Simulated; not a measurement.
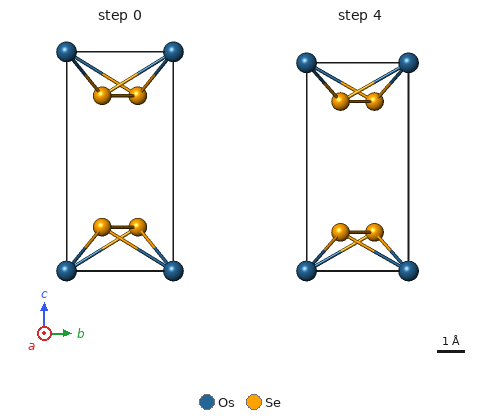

The structure of a crystal of OsSe₄ (a generated structure, set up in P6/mmm) (coarse preliminary run) before (left) and after (right) a relaxation, at one scale.

The picture is a ball-and-stick view of the cell of the calculation, seen along the a axis.

All numbers below come from an electronic-structure code, DFT PBE, scalar-relativistic, plane waves, PAW. Set-up: plane-wave cutoff 420 eV; k-point mesh 6 × 6 × 2; occupations gaussian; smearing width 0.1 eV; collinear spin; cell and atoms relaxed; force threshold 0.04 eV/Å; at most 70 steps.

### Describe what moved and what it gained.

The largest moves relative to the cell, 0.11 Å, are those of Se atoms. Os stays in place. The volume changes by −13.5 %, with a = b 4.672 → 4.457 Å (−4.6 %), c 8.294 → 7.880 Å (−5.0 %). Among the contacts that change: Se–Se 3.321 → 2.929 Å, Os–Se 3.167 → 2.961 Å, Se–Se 2.697 → 2.573 Å. Among the angles between lasting bonds that change: Os–Se–Os 95.0° → 97.6°. The space group stays P6/mmm (No. 191). The energy falls by 176 meV per atom in 3 accepted moves (4 points after the start). Largest force component: 1 eV/Å at the start, 0.01 eV/Å at the end. The pressure goes from −7.77 to 0.19 GPa. The SCF was repeated once at an unchanged geometry on a basis and grid sized afresh for the cell, which shifted the energy by 0.4 meV per atom at most. The program noted that the starting moments weren't kept. The run may lie on a higher electronic state than the lowest, so the end point isn't shown to be the ground-state structure.

Limits of the set-up: the k-point mesh is coarse for a cell with partly filled bands; layers or molecules are held without a dispersion correction, so their spacing is unreliable.

Run time: the PBE cell relaxation behind this (5 atoms in its input) needed 40 s of wall time on one thread of AMD EPYC 9R45 (Zen 5), with a peak memory of 0.6 GiB. Command: `dft run input.yaml --threads 1 --pin off --max-ram 2560MiB --backend cpu --events-out ev --progress --plain --runs-dir out`. The host was shared, and the program was a development build.
